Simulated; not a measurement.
The crystal is Ga2S3 (alpha (ferroelectric) quintuple layer).

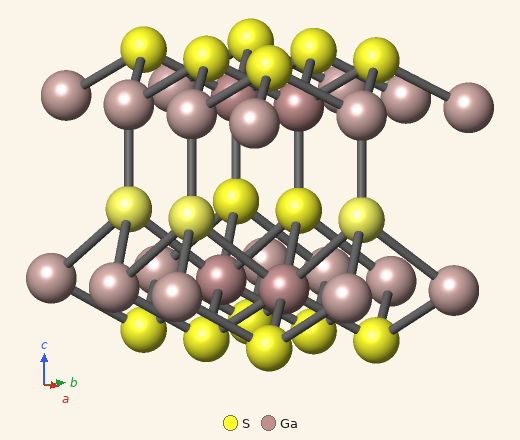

The structure (sulfur yellow, gallium pink). 2×1×1 cells are drawn. Some periodic images of atoms are drawn too.

The cell holds 5 atoms: 3 S and 2 Ga. Its edges and angles: a = 3.646 Å, b = 3.646 Å, c = 35.100 Å, α = 90.0°, β = 90.0°, γ = 120.0°. Vacuum lies along c.

```xyz
5
Lattice="3.6458 0.0000 0.0000 -1.8229 3.1574 0.0000 0.0000 0.0000 35.1000" Properties=species:S:1:pos:R:3
S     0.0000    0.0000   20.5257
Ga    0.0000    2.1049   19.4741
S     0.0000    2.1049   17.2575
Ga    1.8229    1.0525   15.7111
S     0.0000    0.0000   14.5743
```

The structure was relaxed with PBE. The runs that relaxed it are not among those shown.

Gaps computed with an electronic-structure code without a self-energy: PBE 1.65 eV, PBE+SOC 1.65 eV, r2SCAN 2.11 eV and PBE0 3.28 eV.

What gap should G0W0 on PBE give (6×6×1 mesh, 480 empty bands, screening to 65 eV, PAW set soft_1 files)?

About 3.02 eV: on its mesh the run moves the gap from 1.65 eV by +1.37 eV. Among the scalar-relativistic levels given, PBE0 is nearest (+0.26 eV). Bands and cutoff are finite, so the gap is not at the basis limit. The miss can reach some tenths of an eV and take either sign; the mesh is an error of its own. The mesh in the plane is coarse for a sheet; gap and any exciton binding can still move on denser ones. The many-body steps are scalar-relativistic: spin-orbit coupling is not in them.

Wall times in the study that this comes from, which may hold more runs than are used here (Ga2S3, 5 atoms), all on 4 threads of Arm Neoverse V2, shared host:

| run | level | k-mesh | cutoff | empty bands | screening cutoff | frequencies | wall time |
| --- | --- | --- | --- | --- | --- | --- | --- |
| SCF and bands | PBE | 6×6×1 | 420 eV | – | – | – | 7 s |
| G0W0 | PBE | 6×6×1 | 420 eV | 480 | 65 eV | contour deformation | 5.7 min |
| SCF and bands | PBE, spin-orbit | 9×9×1 | 420 eV | – | – | – | 62 s |
| SCF and bands | r2SCAN | 9×9×1 | 500 eV | – | – | – | 12 s |
| SCF and bands | PBE0 | 6×6×1 | 420 eV | – | – | – | 1.7 min |

[Paths, hosts, dates, memory and timing lines, banners, echoed tables and standing remarks are left out of the program output.]

[Logs are printed without paths, hosts, clocks, repeated set-up lines and the standing remarks that a program may print on its own settings, such as how far it seeks lower states.]

[Runs of the session that timed out or met a known fault of the program may be left out.]

[Cells called generated may have been cut or substituted from an entry of the Crystallography Open Database or the Materials Project.]

[Hosts, paths, dates, database ids (printed as entryN), source tags and the programs' standing remarks are cut or masked in the printed files.]
